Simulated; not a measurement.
BFH$_{2}$···H$_{2}$O

The calculation's input:

```
crystal:
  periodic: [false, false, false]
  atoms:
    - { symbol: B, position_ang: [0.0, 0.0, 0.0] }
    - { symbol: H, position_ang: [0.0, 0.0, 1.54] }
    - { symbol: H, position_ang: [1.0305, 0.0, -0.595] }
    - { symbol: F, position_ang: [-1.1431, 0.0, -0.66] }
    - { symbol: O, position_ang: [0.0715, -1.6212, 0.5392] }
    - { symbol: H, position_ang: [-0.475, -2.2058, -0.077] }
    - { symbol: H, position_ang: [0.0379, -0.8605, 1.537] }
basis:
  gaussian: { orbitals: cc-pVDZ }
hamiltonian:
  xc: pbe
  dispersion: d4
relax:
  f_tol: 0.15
  max_steps: 25
  restrain:
    - { distance: [0, 4], at: 2.61, k: 30.0 }
    - { distance: [6, 1], at: 1.86, k: 30.0 }
    - { distance: [0, 1], at: 1.19, k: 30.0 }
    - { distance: [6, 4], at: 1.01, k: 30.0 }
output:
  orbitals: {}
```

Launched as:

```sh
dft run input.yaml --threads 1 --pin off --max-ram 2048MiB --backend cpu --events-out ev --progress --plain --runs-dir out
```

The fields are those of the run's last geometry, not of the input's.

Not at a stationary point (largest force 0.8 eV/Å).

These are results of RKS PBE-D4/cc-pVDZ, not measurements.

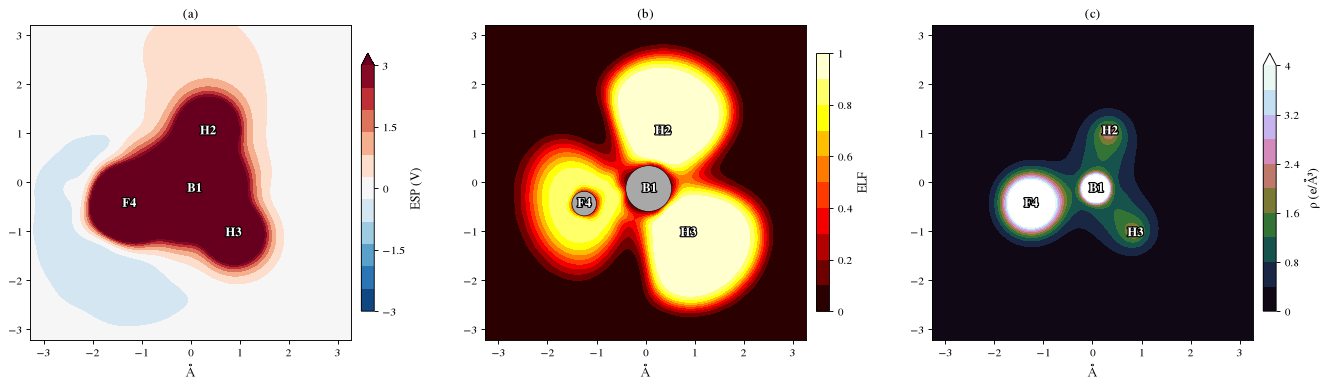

Figure 1. (a) electrostatic potential; (b) electron localisation function; (c) electron density on the plane of atoms H2, B1 and F4. Grey discs cover the atomic cores in the ELF map.

> What do the fields say about this system?

Atoms in the plane: B, H and F.
B–F (1.35 Å): the density is about 1.9 e/Å³ at the midpoint; the ELF peaks at about 0.85 between the atoms; a polar covalent bond.
B–H (1.20 Å): the density is about 1.2 e/Å³ at the midpoint; the ELF climbs to about 1 towards the hydrogen, as it does in any bond to H; a covalent bond by its length.
The ELF also peaks beside F4, away from the bonds: lone-pair regions.
Outside the dense part of the complex the potential is most negative (−0.6 V) near F4.

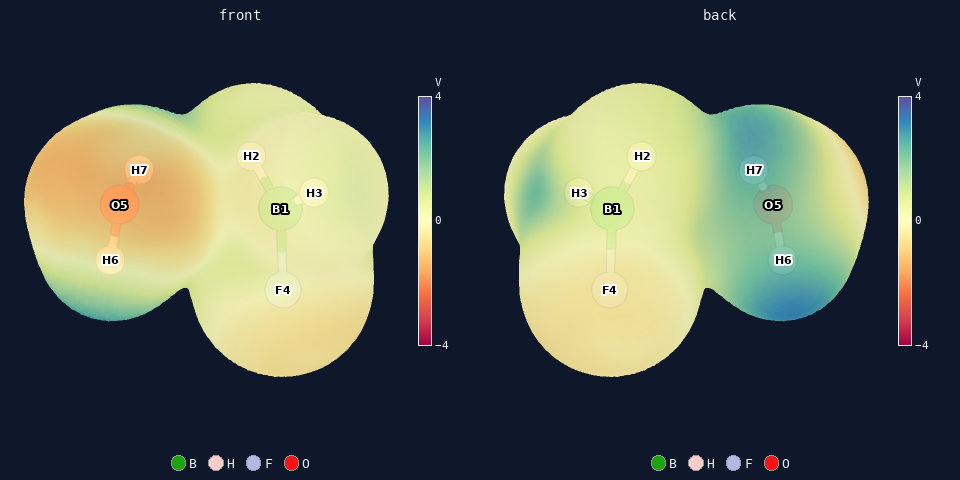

Figure 2. The molecular electrostatic potential painted on the density surface at 0.004 e/bohr³, seen from the front and from behind; red is negative and blue positive.

> Which sites attract a positive test charge, and which a negative one?

A positive charge is drawn to the negative regions and a negative charge to the positive ones. The most negative region (about −1.5 V) lies over O5, the most positive (about +3.2 V) over H6. O5 is a likely acceptor of a hydrogen bond.

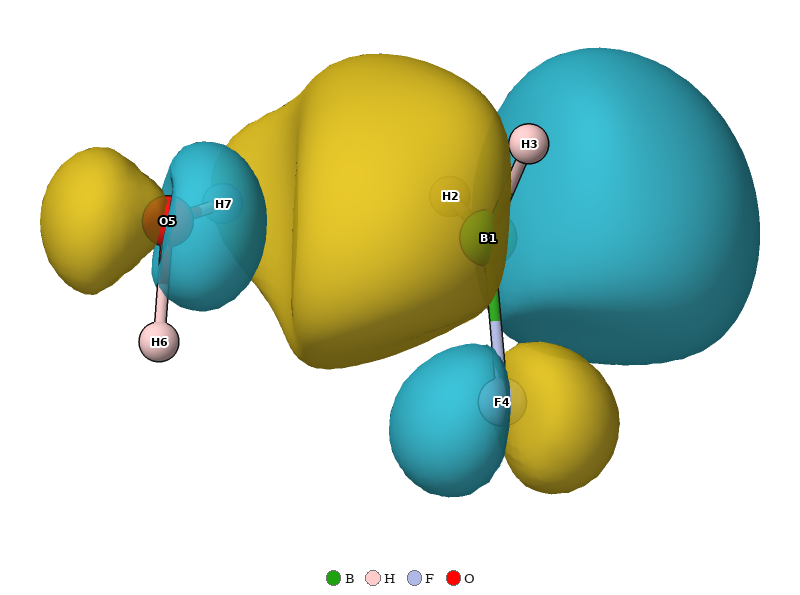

Figure 3. The LUMO at ±0.08 Å⁻³ᐟ² (yellow and cyan are the two phases), seen at a tilt.

> Describe this orbital and give its energy.

It lies mainly on B1 (about 60 %), F4 (about 15 %), O5 (about 10 %), H2 (about 5 %) and H3 (about 5 %). Its energy is −1.61 eV.

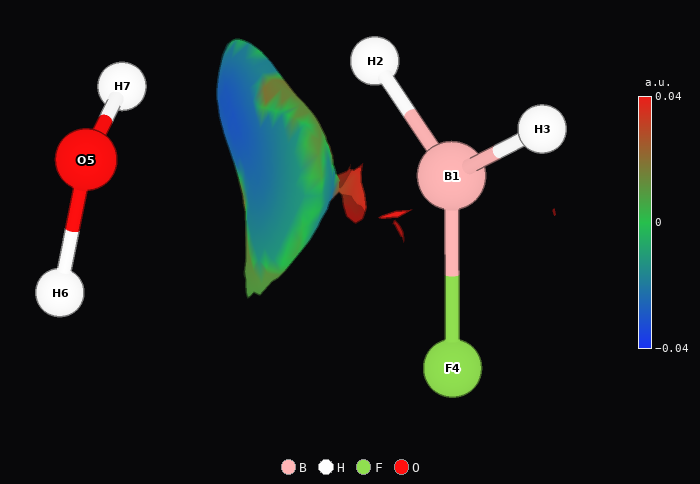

Figure 4. Non-covalent interaction (NCI) plot: the surface where the reduced density gradient is 0.6, for densities under 0.05 a.u., coloured by sign(λ₂)ρ; seen across its widest extent.

> What holds or crowds the atoms apart from the covalent bonds?

H7···B1 (2.3 Å): a weak contact, attractive (blue-green) on one side and crowded (olive to red) on the other.

Run time: a run of the PBE-D4/cc-pVDZ relaxation behind this (7 atoms in its input) took 16 s of wall time on one thread of Arm Neoverse V1, with a peak memory of 0.12 GiB. The host was shared, so the time is rough. The program was a development build.
